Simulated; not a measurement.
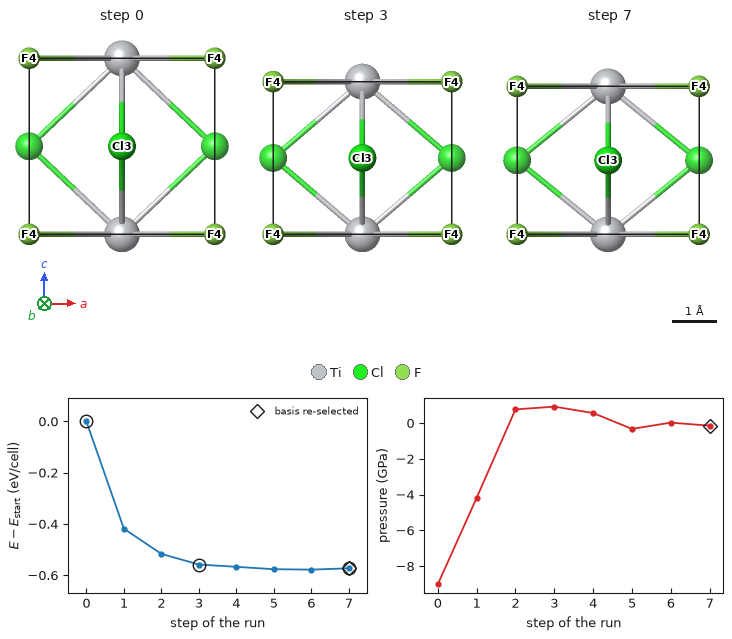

Frames of a relaxation of crystalline TiCl2F (a generated structure, set up in P4/mmm) (coarse preliminary run), marked on the history of the run. A ball-and-stick model of the cell of the calculation, seen along the b axis.

The calculation used an electronic-structure code, DFT PBE, scalar-relativistic, plane waves, PAW.

Input
```yaml
crystal:
  lattice:
    - [4.31692656, 0.0, 0.0]
    - [0.0, 4.31692656, 0.0]
    - [0.0, 0.0, 4.09298705]
  atoms:
    - { symbol: Ti, position: [0.5, 0.5, 0.0], spin: 1.0 }
    - { symbol: Cl, position: [0.0, 0.5, 0.5] }
    - { symbol: Cl, position: [0.5, 0.0, 0.5] }
    - { symbol: F, position: [0.0, 0.0, 0.0] }
basis:
  ecutwfc: 420
kpoints:
  mp_grid: { grid: [4, 4, 4] }
hamiltonian:
  xc: pbe
scf:
  occupations: { method: gaussian, width: 0.1 }
  lower_state_search: "off"
output:
  forces: true
  stress: true
  eigenvalues: true
  populations: true
magnetization:
  spin_polarized: true
relax:
  adjacent_minimum: "off"
  f_tol: 0.04
  max_steps: 70
  cell: { stress_tol: 0.4 }
```

Command:
```bash
dft run input.yaml --threads 1 --pin off --max-ram 2560MiB --backend cpu --events-out ev --progress --plain --runs-dir out
```

> What happens along the run?

After 6 accepted moves (7 points after the start) the energy has fallen by 0.573 eV per cell of the calculation. All forces vanish by symmetry, so only the cell relaxes. Pressure: −9.02 GPa at the start and −0.14 GPa at the end. The SCF was repeated once at an unchanged geometry on a basis and grid sized afresh for the cell, which shifted the energy by 5.2 meV per cell of the calculation at most. The atoms keep their places relative to the cell (all moves are under 0.005 Å). The volume changes by −19.4 %, with a = b 4.317 → 4.229 Å (−2.0 %), c 4.093 → 3.439 Å (−16.0 %). Some distances before and after: Ti1–Cl2 2.974 → 2.725 Å, Ti1–F4 3.053 → 2.990 Å. Among the angles between lasting bonds that change: Ti1–Cl3–Ti1 93.1° → 101.8°, Ti1–Cl3–Ti1 86.9° → 78.2°. The space group stays P4/mmm (No. 123). The run took 47 s on 1 thread of Intel(R) Xeon(R) Processor @ 2.70GHz, on a shared host, peak memory 0.41 GiB. Energy changes below include the shifts from bases selected anew. From step 0 to 3: volume −19.8 %, energy −0.558 eV per cell of the calculation. From step 3 to 7: volume +0.5 %, energy −14.7 meV per cell of the calculation.

Limits of the set-up: the k-point mesh may be coarse for a cell with partly filled bands.
